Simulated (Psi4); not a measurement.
# Single-point calculation, with input and output: CH4BeO

System: CH4BeO (BeMe(OH)).
Method: REMP2/jun-cc-pV(D+d)Z, RHF, ZORA (Psi4 1.11).

The geometry comes from this level: GFN2-xTB.

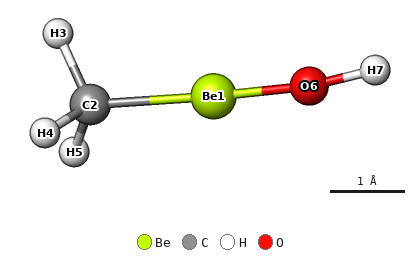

The structure as given in the input (ball-and-stick view, seen at a tilt; atoms are numbered from 1 in the order of the input). Sticks mark near contacts. Bond lengths as drawn: Be–C 1.73 Å, Be–O 1.37 Å, C–H 1.09 Å and H–O 0.94 Å.

Input (ch4beo.json):
```
{
 "schema_name": "qcschema_input",
 "schema_version": 1,
 "molecule": {
  "schema_name": "qcschema_molecule",
  "schema_version": 2,
  "symbols": ["Be", "C", "H", "H", "H", "O", "H"],
  "geometry": [-0.01186748, -0.02878053, -1.23331086, -0.1483624, 0.22164598, 2.02179908, 1.70436289, 0.15907715, 2.90959242, -1.2026784, -1.31676116, 2.88323074, -1.02249301, 1.93583544, 2.73980052, 0.15303002, -0.41411458, -3.79443778, 0.52800838, -0.55688339, -5.52667413],
  "molecular_charge": 0,
  "molecular_multiplicity": 1,
  "fix_symmetry": "c1",
  "fix_com": true,
  "fix_orientation": true
 },
 "driver": "energy",
 "model": {
  "method": "remp2",
  "basis": "jun-cc-pV(D+d)Z"
 },
 "keywords": {
  "scf_type": "pk",
  "freeze_core": true,
  "cc_type": "df",
  "df_scf_guess": false,
  "relativistic": "zora"
 }
}
```

Hardware: 1 thread of Intel Xeon (Granite Rapids), 16 GiB of memory available, shared host.

Command:
```bash
psi4 --qcschema ch4beo.json -n 1 --memory 1600MB
```

Output:
```
Psi4 1.11 release

Relativistic analytic gradients are not implemented yet, re-routing to finite differences.

   => Loading Basis Set <=

    Name: JUN-CC-PV(D+D)Z
    Role: ORBITAL
    Keyword: BASIS

         ---------------------------------------------------------
                                   SCF
                              RHF Reference
                        1 Threads,   1525 MiB Core
         ---------------------------------------------------------

  ==> Geometry <==

    Molecular point group: c1
    Full point group: C1

    Geometry (in Bohr), charge = 0, multiplicity = 1:

       Center              X                  Y                   Z               Mass
    ------------   -----------------  -----------------  -----------------  -----------------
         BE          -0.011867480000    -0.028780530000    -1.233310860000     9.012183065000
         C           -0.148362400000     0.221645980000     2.021799080000    12.000000000000
         H            1.704362890000     0.159077150000     2.909592420000     1.007825032230
         H           -1.202678400000    -1.316761160000     2.883230740000     1.007825032230
         H           -1.022493010000     1.935835440000     2.739800520000     1.007825032230
         O            0.153030020000    -0.414114580000    -3.794437780000    15.994914619570
         H            0.528008380000    -0.556883390000    -5.526674130000     1.007825032230

  Running in c1 symmetry.

  Rotational constants: A =      5.49550  B =      0.16800  C =      0.16794 [cm^-1]
  Rotational constants: A = 164750.91675  B =   5036.44397  C =   5034.81312 [MHz]
  Nuclear repulsion =   50.224542122541862

  Charge       = 0
  Multiplicity = 1
  Electrons    = 22
  Nalpha       = 11
  Nbeta        = 11

  ==> Algorithm <==

  SCF Algorithm Type is PK.
  DIIS enabled.
  MOM disabled.
  Fractional occupation disabled.
  Guess Type is SAD.
  Energy threshold   = 1.00e-08
  Density threshold  = 1.00e-08
  Integral threshold = 1.00e-12

  ==> Primary Basis <==

  Basis Set: JUN-CC-PV(D+D)Z
    Blend: JUN-CC-PV(D+D)Z
    Number of shells: 36
    Number of basis functions: 74
    Number of Cartesian functions: 77
    Spherical Harmonics?: true
    Max angular momentum: 2

  ==> Integral Setup <==

  Using in-core PK algorithm.
   Calculation information:
      Number of atoms:                   7
      Number of AO shells:              36
      Number of primitives:             95
      Number of atomic orbitals:        77
      Number of basis functions:        74

      Integral cutoff                 1.00e-12
      Number of threads:                 1

  Performing in-core PK
  Using 7703400 doubles for integral storage.
  We computed 219635 shell quartets total.
  Whereas there are 222111 unique shell quartets.

  ==> DiskJK: Disk-Based J/K Matrices <==

    J tasked:                  Yes
    K tasked:                  Yes
    wK tasked:                  No
    Memory [MiB]:             1144
    Schwarz Cutoff:          1E-12

 OEINTS: Using relativistic (ZORA) kinetic integrals.

        ____  ____  ___  ___
       /_  / / __ \/ _ \/ _ |
        / /_/ /_/ / , _/ __ |
       /___/\____/_/|_/_/ |_|
      ========================

  ==> ZORA Details <==
    Total number of grid points: 1753808
    Total number of batches: 11868
    Using 1 thread(s)

  Minimum eigenvalue in the overlap matrix is 1.1054293109E-03.
  Reciprocal condition number of the overlap matrix is 1.5859122651E-04.
    Using symmetric orthogonalization.

  ==> Pre-Iterations <==

  SCF Guess: Superposition of Atomic Densities via on-the-fly atomic UHF (no occupation information).

   -------------------------
    Irrep   Nso     Nmo
   -------------------------
     A         74      74
   -------------------------
    Total      74      74
   -------------------------

  ==> Iterations <==

                        Total Energy        Delta E     RMS |[F,P]|

   @RHF iter SAD:  -128.63691250344448   -1.28637e+02   0.00000e+00
   @RHF iter   1:  -129.66906397864034   -1.03215e+00   9.29145e-03 ADIIS/DIIS
   @RHF iter   2:  -129.81129307139199   -1.42229e-01   5.65369e-03 ADIIS/DIIS
   @RHF iter   3:  -129.87824095248530   -6.69479e-02   6.81226e-04 ADIIS/DIIS
   @RHF iter   4:  -129.87964407461661   -1.40312e-03   2.15350e-04 ADIIS/DIIS
   @RHF iter   5:  -129.87986872929861   -2.24655e-04   3.92944e-05 DIIS
   @RHF iter   6:  -129.87987830350156   -9.57420e-06   7.49725e-06 DIIS
   @RHF iter   7:  -129.87987875976842   -4.56267e-07   1.34543e-06 DIIS
   @RHF iter   8:  -129.87987877582668   -1.60583e-08   2.59495e-07 DIIS
   @RHF iter   9:  -129.87987877646125   -6.34572e-10   5.21605e-08 DIIS
   @RHF iter  10:  -129.87987877648854   -2.72848e-11   8.99634e-09 DIIS
  Energy and wave function converged.

  ==> Post-Iterations <==

    Orbital Energies [Eh]
    ---------------------

    Doubly Occupied:

       1A    -20.577875     2A    -11.192619     3A     -4.651451
       4A     -1.317987     5A     -0.906016     6A     -0.731212
       7A     -0.523107     8A     -0.522684     9A     -0.504087
      10A     -0.503371    11A     -0.428379

    Virtual:

      12A      0.024164    13A      0.027670    14A      0.027880
      15A      0.029806    16A      0.116771    17A      0.128457
      18A      0.128874    19A      0.132366    20A      0.145501
      21A      0.165929    22A      0.166154    23A      0.240142
      24A      0.245274    25A      0.246878    26A      0.325410
      27A      0.326303    28A      0.328594    29A      0.399794
      30A      0.427523    31A      0.446874    32A      0.448225
      33A      0.472328    34A      0.625767    35A      0.662543
      36A      0.665234    37A      0.738172    38A      0.748676
      39A      0.759640    40A      0.850622    41A      0.855265
      42A      0.974110    43A      0.977823    44A      0.993220
      45A      1.093120    46A      1.167402    47A      1.407154
      48A      1.416293    49A      1.423048    50A      1.434243
      51A      1.437935    52A      1.724475    53A      1.732967
      54A      1.830263    55A      1.840178    56A      2.000072
      57A      2.001061    58A      2.007387    59A      2.078170
      60A      2.084033    61A      2.144687    62A      2.386238
      63A      2.423290    64A      2.429696    65A      2.433680
      66A      2.838491    67A      2.855097    68A      2.857775
      69A      2.991016    70A      2.993996    71A      3.195143
      72A      3.374972    73A      3.468723    74A      4.353126

    Final Occupation by Irrep:
              A
    DOCC [    11 ]
    NA   [    11 ]
    NB   [    11 ]

  @RHF Final Energy:  -129.87987877648854

   => Energetics <=

    Nuclear Repulsion Energy =             50.2245421225418625
    One-Electron Energy =                -276.4912658973541966
    Two-Electron Energy =                  96.3868449983237952
    Total Energy =                       -129.8798787764885390

Computation Completed

Properties will be evaluated at   0.000000,   0.000000,   0.000000 [a0]

Properties computed using the SCF density matrix

 Multipole Moments:

 ------------------------------------------------------------------------------------
     Multipole            Electronic (a.u.)      Nuclear  (a.u.)        Total (a.u.)
 ------------------------------------------------------------------------------------

 L = 1.  Multiply by 2.5417464519 to convert [e a0] to [Debye]
 Dipole X            :         -0.1746402            0.2937957            0.1191555
 Dipole Y            :          1.9084752           -1.8768948            0.0315804
 Dipole Z            :         19.6944336          -20.1520016           -0.4575680
 Magnitude           :                                                    0.4738817

 ------------------------------------------------------------------------------------

	total time  =         10 seconds =       0.17 minutes
  Constructing Basis Sets for DFOCC...

   => Loading Basis Set <=

    Name: (JUN-CC-PV(D+D)Z AUX)
    Role: JKFIT
    Keyword: DF_BASIS_SCF

   => Loading Basis Set <=

    Name: (JUN-CC-PV(D+D)Z AUX)
    Role: RIFIT
    Keyword: DF_BASIS_CC

  Module DFOCC Options:
  ----------------------------------------------------------------------------
  ACTIVE                        => (empty)
  BASIS_RELATIVISTIC            => (empty)
  BENCH                         => (empty)
  CC_DIIS_MAX_VECS              => (empty)
  CC_DIIS_MIN_VECS              => (empty)
  CC_LAMBDA                     => (empty)
  CC_MAXITER                    => (empty)
  CC_TYPE                       => DF              !
  CHOLESKY                      => FALSE           !
  CHOLESKY_TOLERANCE            => (empty)
  CI_TYPE                       => (empty)
  COMPUT_S2                     => (empty)
  CUBEPROP_BASIS_FUNCTIONS      => (empty)
  CUBEPROP_FILEPATH             => (empty)
  CUBEPROP_ISOCONTOUR_THRESHOLD => (empty)
  CUBEPROP_ORBITALS             => (empty)
  CUBEPROP_TASKS                => (empty)
  CUBIC_BASIS_TOLERANCE         => (empty)
  CUBIC_BLOCK_MAX_POINTS        => (empty)
  CUBIC_GRID_OVERAGE            => (empty)
  CUBIC_GRID_SPACING            => (empty)
  CUTOFF                        => (empty)
  DDX                           => (empty)
  DEBUG                         => (empty)
  DERTYPE                       => (empty)
  DF_BASIS_CC                   => (empty)
  DIE_IF_NOT_CONVERGED          => (empty)
  DKH_ORDER                     => (empty)
  DOCC                          => (empty)
  DO_DIIS                       => (empty)
  DO_LEVEL_SHIFT                => (empty)
  DO_SCS                        => FALSE           !
  DO_SOS                        => FALSE           !
  E3_SCALE                      => (empty)
  EKT_IP                        => (empty)
  EXTERNAL_POTENTIAL_SYMMETRY   => (empty)
  E_CONVERGENCE                 => 1e-06           !
  FREEZE_CORE                   => 1               !
  FREEZE_CORE_POLICY            => (empty)
  FROZEN_DOCC                   => (empty)
  FROZEN_UOCC                   => (empty)
  HESS_TYPE                     => (empty)
  INTEGRAL_CUTOFF               => (empty)
  INTEGRAL_PACKAGE              => (empty)
  LEVEL_SHIFT                   => (empty)
  LINEQ_SOLVER                  => (empty)
  LITERAL_CFOUR                 => (empty)
  LS_THC_BASIS_TOLERANCE        => (empty)
  LS_THC_DF                     => (empty)
  LS_THC_PRUNING_SCHEME         => (empty)
  LS_THC_RADIAL_POINTS          => (empty)
  LS_THC_SPHERICAL_POINTS       => (empty)
  LS_THC_S_EPSILON              => (empty)
  LS_THC_WEIGHTS_TOLERANCE      => (empty)
  MAT_NUM_COLUMN_PRINT          => (empty)
  MAX_MOGRAD_CONVERGENCE        => (empty)
  MAX_RADIAL_MOMENT             => (empty)
  MBIS_D_CONVERGENCE            => (empty)
  MBIS_MAXITER                  => (empty)
  MBIS_PRUNING_SCHEME           => (empty)
  MBIS_RADIAL_POINTS            => (empty)
  MBIS_SPHERICAL_POINTS         => (empty)
  MOLDEN_WITH_VIRTUAL           => (empty)
  MOLDEN_WRITE                  => (empty)
  MO_DIIS_NUM_VECS              => (empty)
  MO_MAXITER                    => (empty)
  MO_STEP_MAX                   => (empty)
  MP2_AMP_TYPE                  => (empty)
  MP2_OS_SCALE                  => (empty)
  MP2_SOS_SCALE                 => (empty)
  MP2_SOS_SCALE2                => (empty)
  MP2_SS_SCALE                  => (empty)
  MP2_TYPE                      => (empty)
  MP_TYPE                       => (empty)
  NAT_ORBS                      => FALSE           !
  NUM_FROZEN_DOCC               => (empty)
  NUM_FROZEN_UOCC               => (empty)
  NUM_GPUS                      => (empty)
  OCC_ORBS_PRINT                => (empty)
  OEPROP                        => (empty)
  OO_SCALE                      => (empty)
  OPT_METHOD                    => (empty)
  ORBITAL_OPTIMIZER_PACKAGE     => (empty)
  ORB_OPT                       => FALSE           !
  ORB_RESP_SOLVER               => (empty)
  ORTH_TYPE                     => (empty)
  PARENT_SYMMETRY               => (empty)
  PCG_BETA_TYPE                 => (empty)
  PCG_CONVERGENCE               => (empty)
  PCG_MAXITER                   => (empty)
  PCM                           => (empty)
  PE                            => (empty)
  PPL_TYPE                      => (empty)
  PRINT                         => (empty)
  PRINT_NOONS                   => (empty)
  PROPERTIES                    => (empty)
  PROPERTIES_ORIGIN             => (empty)
  PUREAM                        => (empty)
  QCHF                          => (empty)
  QC_MODULE                     => (empty)
  RAS1                          => (empty)
  RAS2                          => (empty)
  RAS3                          => (empty)
  RAS4                          => (empty)
  READ_SCF_3INDEX               => (empty)
  REGULARIZATION                => (empty)
  REG_PARAM                     => (empty)
  RELATIVISTIC                  => ZORA            !
  REMP_A                        => (empty)
  RESTRICTED_DOCC               => (empty)
  RESTRICTED_UOCC               => (empty)
  RMS_MOGRAD_CONVERGENCE        => (empty)
  R_CONVERGENCE                 => (empty)
  SCF_TYPE                      => PK              !
  SCREENING                     => (empty)
  SCS_TYPE                      => (empty)
  SOCC                          => (empty)
  SOS_TYPE                      => (empty)
  TRIPLES_IABC_TYPE             => (empty)
  WFN                           => (empty)
  WFN_TYPE                      => DF-OREMP        !
  WRITER_FILE_LABEL             => (empty)
  ZORA_BASIS_TOLERANCE          => (empty)
  ZORA_NR_DEBUG                 => (empty)
  ZORA_PRUNING_SCHEME           => (empty)
  ZORA_RADIAL_POINTS            => (empty)
  ZORA_SPHERICAL_POINTS         => (empty)

	For this residual convergence, default PCG convergence is:     1.00e-07
	For this energy convergence, default residual convergence is:     3.16e-07

 ==============================================================================
 ==============================================================================
 ==============================================================================

                       DF-REMP

 ==============================================================================
 ==============================================================================
 ==============================================================================

	MO spaces...

	 FC   OCC   VIR   FV
	----------------------
	  3    8    63    0

	Number of basis functions in the DF-CC basis: 287

	Total memory requirement for DF+CC int:     17.69 MB

	Computing DF-MP2 energy ...
	=======================================================================
	Nuclear Repulsion Energy (a.u.)    :    50.22454212254186
	DF-HF Energy (a.u.)                :  -129.87987877648854
	REF Energy (a.u.)                  :  -129.87987877648854
	DF-MP2 Correlation Energy (a.u.)   :    -0.38225022205306
	DF-MP2 Total Energy (a.u.)         :  -130.26212899854158
	=======================================================================
	Using A=     0.15 as REMP mixing parameter

 ==============================================================================
 ================ Performing DF-REMP iterations... =============================
 ==============================================================================

  Iter       E_corr                  DE                 T2 RMS
  ----   ----------------      ----------------       ----------
   1      -0.3983127324         -0.0160625104         8.02e-05
   2      -0.4060067351         -0.0076940027         2.43e-05
   3      -0.4063839788         -0.0003772436         4.84e-06
   4      -0.4064060644         -0.0000220856         1.23e-06
   5      -0.4064158705         -0.0000098061         2.37e-07
   6      -0.4064168201         -0.0000009497         6.18e-08

 ==============================================================================
 ===================== DF-REMP ITERATIONS ARE CONVERGED =======================
 ==============================================================================

	=======================================================================
	================ REMP FINAL RESULTS ===================================
	=======================================================================
	Nuclear Repulsion Energy (a.u.)    :    50.22454212254186
	SCF Energy (a.u.)                  :  -129.87987877648854
	REF Energy (a.u.)                  :  -129.87987877648854
	DF-REMP Correlation Energy (a.u.)  :    -0.40641682011273
	DF-REMP Total Energy (a.u.)        :  -130.28629559660126
	=======================================================================

	total time  =          0 seconds =       0.00 minutes

    Psi4 run time: 0:00:11.27
```

File result.json:
```
{
 "driver": "energy",
 "model": {
  "method": "remp2",
  "basis": "jun-cc-pV(D+d)Z"
 },
 "success": true,
 "return_result": -130.28629559660126,
 "properties": {
  "calcinfo_nbasis": 74,
  "calcinfo_nmo": 74,
  "calcinfo_nalpha": 11,
  "calcinfo_nbeta": 11,
  "calcinfo_natom": 7,
  "nuclear_repulsion_energy": 50.22454212254186,
  "return_energy": -130.28629559660126,
  "scf_one_electron_energy": -276.4912658973542,
  "scf_two_electron_energy": 96.3868449983238,
  "scf_dipole_moment": [0.11915548782130325, 0.03158038030921739, -0.4575680028387801],
  "scf_total_energy": -129.87987877648854,
  "scf_iterations": 10,
  "mp2_singles_energy": 0.0,
  "mp2_doubles_energy": -0.3822502220530556,
  "mp2_correlation_energy": -0.38225022205304526,
  "mp2_total_energy": -130.26212899854158
 }
}
```

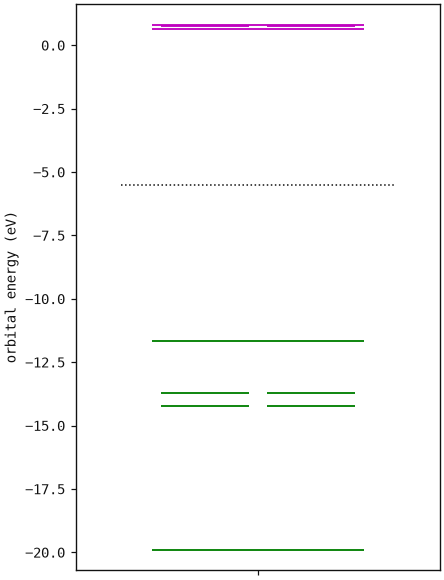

Orbital energies near the frontier (SCF reference); the dotted line parts filled from empty levels, and levels within 0.02 eV of each other stand side by side. Highest filled −11.66 eV, lowest empty 0.66 eV, 12.32 eV apart.

Key numbers:

- outcome: converged
- total energy: −130.286296 hartree
- SCF energy: −129.879879 hartree
- MP2 energy: −130.262129 hartree
- correlation energy: −0.406417 hartree
- basis functions: 74
- HOMO of the SCF reference: −11.66 eV
- LUMO of the SCF reference: 0.66 eV
- wall time: 12 s
- peak memory: 0.51 GiB

Notes:

Settings chosen away from the usual ones: df_scf_guess set to false.
